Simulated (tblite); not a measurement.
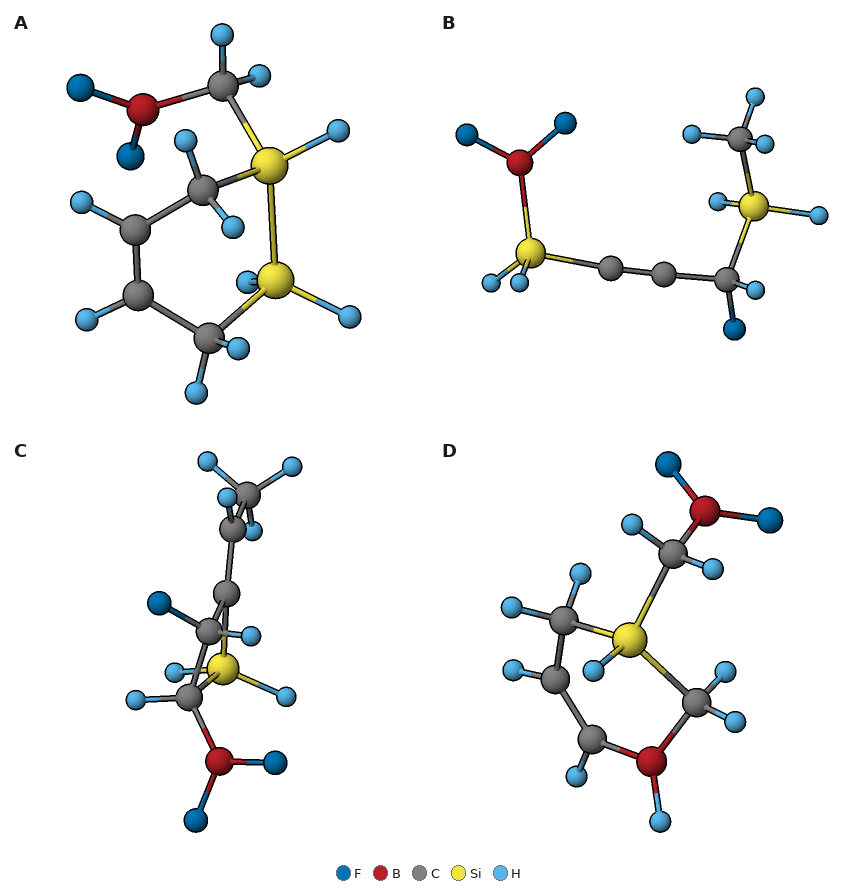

The picture comes from a calculation with tblite.

**Match each picture to its SMILES.**
(1) C[SiH2][C@H](F)C#C[SiH2]B(F)F
(2) FB(F)C[Si@@H]1CBC=CC1
(3) FB(F)C[Si@H]1CC=CC[SiH2]1
(4) C/C=C1\[SiH2][C@@H](B(F)F)[C@@H]1F

A is (3), B is (1), C is (4), D is (2).

Cost: 4 timed runs behind this (inputs of 18 to 21 atoms) took 0.8 to 1.2 s of wall time each, on one thread of Arm Neoverse V1. The hosts were shared with other jobs.
